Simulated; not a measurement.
**SiH5S2NO: geometry optimisation**

The task: find the minimum of SiH5S2NO nearest to the start.

Program: an electronic-structure code. Level of theory: RKS PBE-D4/def2-SVP. These are calculated values, not measurements.

### 1 Starting geometry

SMILES `N[Si](O)(S)S`, 10 atoms, charge 0, spin multiplicity 1.

Atoms are counted from 1 here; the program's logs count them from 0.

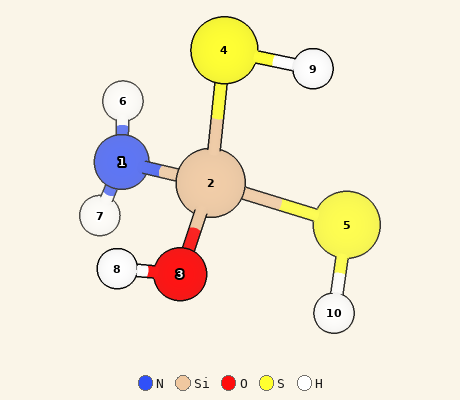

The starting geometry (nitrogen blue, silicon light orange, oxygen red, sulfur yellow, hydrogen white); atoms are numbered from 1 in the order of the file.

Geometry (Å):

```xyz
10

N    -1.5037   -0.4532   -0.4819
Si    0.0670   -0.0034    0.0911
O     1.1999   -0.9726   -0.6812
S    -0.1464   -0.2313    2.2237
S     0.8543    1.9764   -0.2977
H    -2.3209   -0.0930    0.0184
H    -1.6719   -0.4499   -1.4920
H     0.9617   -1.9181   -0.6555
H     0.8952    0.6065    2.4825
H     1.7480    1.4876   -1.2045
```

### 2 Relaxation

input.yaml reads:

```yaml
crystal:
  periodic: [false, false, false]
  atoms:
    - { symbol: "N", position_ang: [-1.503747, -0.453178, -0.481919] }
    - { symbol: Si, position_ang: [0.067014, -0.003354, 0.091103] }
    - { symbol: O, position_ang: [1.199859, -0.972622, -0.681177] }
    - { symbol: S, position_ang: [-0.146367, -0.231271, 2.223651] }
    - { symbol: S, position_ang: [0.854312, 1.976366, -0.297683] }
    - { symbol: H, position_ang: [-2.320854, -0.092978, 0.01844] }
    - { symbol: H, position_ang: [-1.671887, -0.449917, -1.492042] }
    - { symbol: H, position_ang: [0.96173, -1.918141, -0.655515] }
    - { symbol: H, position_ang: [0.895156, 0.606482, 2.482532] }
    - { symbol: H, position_ang: [1.747984, 1.487613, -1.204492] }
basis:
  gaussian: { orbitals: def2-SVP }
hamiltonian:
  xc: pbe
  dispersion: d4
output:
  forces: true
relax:
  f_tol: 0.003
  max_steps: 120
```

Launch:

```sh
dft run input.yaml --threads 1 --pin off --max-ram 2560MiB --backend cpu --events-out ev --progress --plain --runs-dir out
```

The program printed:

```text
Warning: RAYON_NUM_THREADS=1 ignored (pool sized by the plan → 1); use --threads N
The last accepted step is kept in <dir> (removed where the run ends without a failure and the disk answers)
Engine: dft, aarch64-unknown-linux-gnu
Functional definition: PBE
  parameter kappa = 0.804
  parameter beta = 0.06672455060314922
  exchange = pbe_x(kappa = kappa, mu = beta*pi^2/3)
  correlation = pbe_c(beta = beta)
1211 factors; their error is unknown
mean field evaluation 1: about -33129.7714 eV, gradient 7.8e1 eV
mean field evaluation 2: about -33081.1351 eV, gradient 1.6e2 eV
mean field evaluation 4: about -33140.9892 eV, gradient 1.1e1 eV
mean field evaluation 8: about -33141.2926 eV, gradient 8.7e-2 eV
mean field evaluation 16: about -33141.2128 eV, gradient 1.1e-4 eV
mean field -33141.21278564 eV, -1217.9171059514 hartree, gradient 5.5e-5 eV, S^2 0.000000; 0 other end points of the search recorded, 0 dependent functions left out
the calculation of the forces begins
reference -33141.21281902 eV, -1217.9171071781 hartree; 33, 33 occupied and 74, 74 virtual orbitals, 1211 factors
relax step   1: F+E_penalty+E_count = -33141.51316138 eV  Δ(F+E_penalty+E_count) = +0.000e0 eV  max|allowed force component| = 2.740e-2 eV/Å  Δτ_max = 0.0000 Å  (28 SCF iters, accepted)
these checks for a lower state are left out or cut short: starts, cluster_reference, orbital_swaps, neighbouring_geometries, increment
1211 factors; their error is unknown
mean field -33141.21278923 eV, -1217.9171060833 hartree, gradient 1.3e-5 eV, S^2 0.000000; 0 other end points of the search recorded, 0 dependent functions left out
the calculation of the forces begins
reference -33141.21282260 eV, -1217.9171073097 hartree; 33, 33 occupied and 74, 74 virtual orbitals, 1211 factors
relax step   2: F+E_penalty+E_count = -33141.51319701 eV  Δ(F+E_penalty+E_count) = -3.563e-5 eV  max|allowed force component| = 1.521e-2 eV/Å  Δτ_max = 0.0034 Å  (22 SCF iters, accepted)
these checks for a lower state are left out or cut short: starts, cluster_reference, orbital_swaps, neighbouring_geometries, increment
1211 factors; their error is unknown
mean field -33141.21283059 eV, -1217.9171076032 hartree, gradient 2.1e-5 eV, S^2 0.000000; 0 other end points of the search recorded, 0 dependent functions left out
the calculation of the forces begins
reference -33141.21286396 eV, -1217.9171088298 hartree; 33, 33 occupied and 74, 74 virtual orbitals, 1211 factors
relax step   3: F+E_penalty+E_count = -33141.51322324 eV  Δ(F+E_penalty+E_count) = -2.624e-5 eV  max|allowed force component| = 8.616e-3 eV/Å  Δτ_max = 0.0013 Å  (21 SCF iters, accepted)
these checks for a lower state are left out or cut short: starts, cluster_reference, orbital_swaps, neighbouring_geometries, increment
1211 factors; their error is unknown
mean field evaluation 32: about -33141.2127 eV, gradient 2.0e-1 eV
mean field -33141.21285568 eV, -1217.9171085254 hartree, gradient 7.1e-6 eV, S^2 0.000000; 0 other end points of the search recorded, 0 dependent functions left out
the calculation of the forces begins
reference -33141.21288906 eV, -1217.9171097521 hartree; 33, 33 occupied and 74, 74 virtual orbitals, 1211 factors
relax step   4: F+E_penalty+E_count = -33141.51323939 eV  Δ(F+E_penalty+E_count) = -1.615e-5 eV  max|allowed force component| = 1.303e-2 eV/Å  Δτ_max = 0.0033 Å  (23 SCF iters, accepted)
these checks for a lower state are left out or cut short: starts, cluster_reference, orbital_swaps, neighbouring_geometries, increment
1211 factors; their error is unknown
mean field -33141.21286612 eV, -1217.9171089090 hartree, gradient 1.6e-5 eV, S^2 0.000000; 0 other end points of the search recorded, 0 dependent functions left out
the calculation of the forces begins
reference -33141.21289951 eV, -1217.9171101359 hartree; 33, 33 occupied and 74, 74 virtual orbitals, 1211 factors
relax step   5: F+E_penalty+E_count = -33141.51324720 eV  Δ(F+E_penalty+E_count) = -7.807e-6 eV  max|allowed force component| = 7.503e-3 eV/Å  Δτ_max = 0.0060 Å  (23 SCF iters, accepted)
these checks for a lower state are left out or cut short: starts, cluster_reference, orbital_swaps, neighbouring_geometries, increment
1211 factors; their error is unknown
mean field -33141.21288218 eV, -1217.9171094992 hartree, gradient 9.7e-6 eV, S^2 0.000000; 0 other end points of the search recorded, 0 dependent functions left out
the calculation of the forces begins
reference -33141.21291557 eV, -1217.9171107262 hartree; 33, 33 occupied and 74, 74 virtual orbitals, 1211 factors
relax step   6: F+E_penalty+E_count = -33141.51325678 eV  Δ(F+E_penalty+E_count) = -9.583e-6 eV  max|allowed force component| = 5.463e-3 eV/Å  Δτ_max = 0.0029 Å  (22 SCF iters, accepted)
these checks for a lower state are left out or cut short: starts, cluster_reference, orbital_swaps, neighbouring_geometries, increment
1211 factors; their error is unknown
mean field -33141.21288248 eV, -1217.9171095101 hartree, gradient 2.1e-5 eV, S^2 0.000000; 0 other end points of the search recorded, 0 dependent functions left out
the calculation of the forces begins
reference -33141.21291586 eV, -1217.9171107370 hartree; 33, 33 occupied and 74, 74 virtual orbitals, 1211 factors
relax step   7: F+E_penalty+E_count = -33141.51326452 eV  Δ(F+E_penalty+E_count) = -7.741e-6 eV  max|allowed force component| = 3.366e-3 eV/Å  Δτ_max = 0.0047 Å  (22 SCF iters, accepted)
these checks for a lower state are left out or cut short: starts, cluster_reference, orbital_swaps, neighbouring_geometries, increment
1211 factors; their error is unknown
mean field -33141.21288923 eV, -1217.9171097584 hartree, gradient 1.0e-5 eV, S^2 0.000000; 0 other end points of the search recorded, 0 dependent functions left out
the calculation of the forces begins
reference -33141.21292263 eV, -1217.9171109856 hartree; 33, 33 occupied and 74, 74 virtual orbitals, 1211 factors
relax step   8: F+E_penalty+E_count = -33141.51326775 eV  Δ(F+E_penalty+E_count) = -3.225e-6 eV  max|allowed force component| = 3.906e-3 eV/Å  Δτ_max = 0.0054 Å  (23 SCF iters, accepted)
these checks for a lower state are left out or cut short: starts, cluster_reference, orbital_swaps, neighbouring_geometries, increment
1211 factors; their error is unknown
mean field evaluation 64: about -33141.2129 eV, gradient 2.4e-4 eV
mean field -33141.21288794 eV, -1217.9171097110 hartree, gradient 1.1e-5 eV, S^2 0.000000; 0 other end points of the search recorded, 0 dependent functions left out
the calculation of the forces begins
reference -33141.21292134 eV, -1217.9171109383 hartree; 33, 33 occupied and 74, 74 virtual orbitals, 1211 factors
relax step   9: F+E_penalty+E_count = -33141.51326904 eV  Δ(F+E_penalty+E_count) = -1.295e-6 eV  max|allowed force component| = 2.905e-3 eV/Å  Δτ_max = 0.0034 Å  (22 SCF iters, accepted)
1211 factors; their error is unknown
mean field -33141.21288794 eV, -1217.9171097110 hartree, gradient 1.1e-5 eV, S^2 0.000000; 1 other end points of the search recorded, 0 dependent functions left out
the calculation of the forces begins
reference -33141.21292134 eV, -1217.9171109383 hartree; 33, 33 occupied and 74, 74 virtual orbitals, 1211 factors
Total energy: -33141.51330243 eV, -1217.9281497399 hartree
Atom 0 at    -1.502090    -0.454240    -0.480615 Å, force     0.002905    -0.001277    -0.001756 eV/Å
Atom 1 at     0.068621    -0.003857     0.094674 Å, force    -0.001549    -0.000967    -0.000152 eV/Å
Atom 2 at     1.198140    -0.975862    -0.680242 Å, force     0.000593    -0.000393    -0.000688 eV/Å
Atom 3 at    -0.145709    -0.229704     2.226749 Å, force     0.000654     0.001313    -0.001174 eV/Å
Atom 4 at     0.857855     1.975857    -0.288180 Å, force     0.000752     0.000007     0.000287 eV/Å
Atom 5 at    -2.321275    -0.083408     0.008287 Å, force    -0.000112     0.000641     0.000243 eV/Å
Atom 6 at    -1.660553    -0.456211    -1.492487 Å, force    -0.001382     0.000046     0.001149 eV/Å
Atom 7 at     0.957345    -1.920522    -0.656542 Å, force    -0.000806     0.000785     0.000421 eV/Å
Atom 8 at     0.898723     0.604278     2.486438 Å, force    -0.000197    -0.000141     0.000725 eV/Å
Atom 9 at     1.732142     1.492669    -1.215186 Å, force    -0.000859    -0.000014     0.000945 eV/Å
Dipole moment:    -0.188926    -0.215369    -0.302453 e Å
```

Wall time 43 s (1 thread of Arm Neoverse V1, shared host); peak memory 0.15 GiB.

Step by step:

```csv
step,energy from step 1 (eV),largest force component (eV/Å)
1,0.0000,0.0274
2,0.0000,0.0152
3,-0.0001,0.0086
4,-0.0001,0.0130
5,-0.0001,0.0075
6,-0.0001,0.0055
7,-0.0001,0.0034
8,-0.0001,0.0039
9,-0.0001,0.0029
```

Bond lengths before and after, largest changes first:

```csv
bond,before (Å),after (Å),change (Å)
S5–H10,1.364,1.363,-0.001
N1–Si2,1.731,1.732,+0.001
Si2–S4,2.155,2.155,-0.001
Si2–O3,1.679,1.680,+0.001
Si2–S5,2.166,2.165,-0.000
O3–H8,0.975,0.975,-0.000
N1–H7,1.024,1.024,+0.000
N1–H6,1.024,1.024,-0.000
```

### 3 Summary of results

| quantity | value |
| --- | --- |
| energy gained | 0.0001 eV |
| root mean square move | 0.010 Å |
| dipole moment | 2.00 D |

In words: Bond lengths: N1–Si2 1.732 Å, N1–H6 1.024 Å, N1–H7 1.024 Å, Si2–O3 1.680 Å, Si2–S4 2.155 Å, Si2–S5 2.165 Å, O3–H8 0.975 Å, S4–H9 1.362 Å, S5–H10 1.363 Å. Angles: Si2–N1–H6 118.2°, Si2–N1–H7 118.0°, H6–N1–H7 110.4°, N1–Si2–O3 107.8°, N1–Si2–S4 102.2°, N1–Si2–S5 120.6°, O3–Si2–S4 117.6°, O3–Si2–S5 101.7°, S4–Si2–S5 107.9°, Si2–O3–H8 112.5°, Si2–S4–H9 92.8°, Si2–S5–H10 91.7°. No frequencies were computed here.
